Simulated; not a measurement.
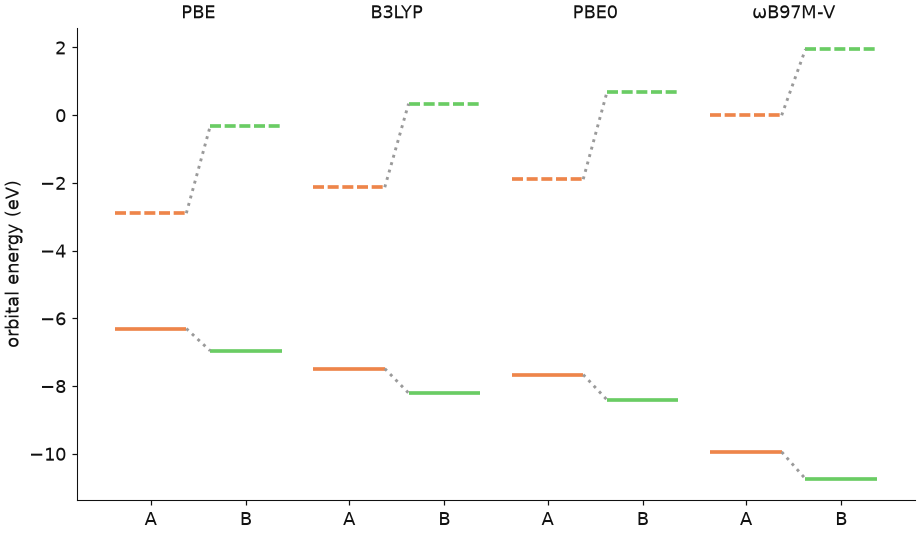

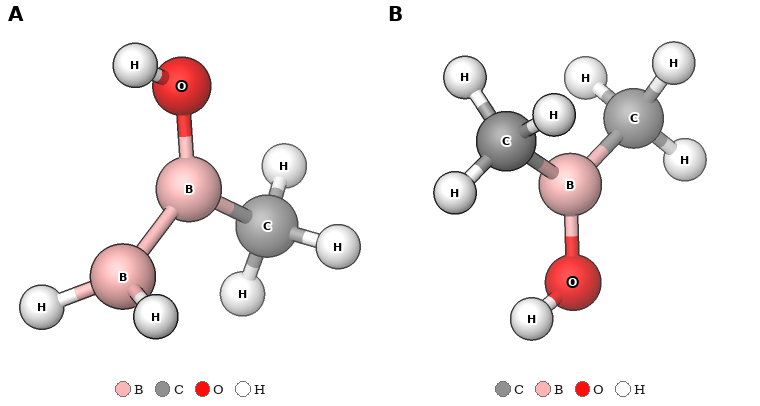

One change: A, CH₆B₂O (SMILES BB(C)O), becomes B, C₂H₇BO (SMILES CB(C)O). BH₂ on B is replaced by CH₃. HOMO (solid) and LUMO (dashed) computed in def2-TZVPP at PBE0-D4/def2-TZVP geometries, both minima by their frequencies, gas phase. Empty levels above zero depend strongly on the basis.

Q: What does the change do to HOMO and LUMO?

A: PBE: the HOMO falls by 0.65 eV, the LUMO rises by 2.57 eV, and the separation goes from 3.41 to 6.63 eV. B3LYP: the HOMO falls by 0.72 eV, the LUMO rises by 2.47 eV, and the separation goes from 5.36 to 8.55 eV. PBE0: the HOMO falls by 0.75 eV, the LUMO rises by 2.58 eV, and the separation goes from 5.77 to 9.10 eV. ωB97M-V: the HOMO falls by 0.80 eV, the LUMO rises by 1.95 eV, and the separation goes from 9.94 to 12.69 eV.

Q: Do the functionals agree on the effect?

A: They agree on the direction for both levels; the HOMO shift lies between −0.80 and −0.65 eV and the LUMO shift between 1.95 and 2.58 eV, while the separations themselves differ by up to 6.5 eV between functionals.
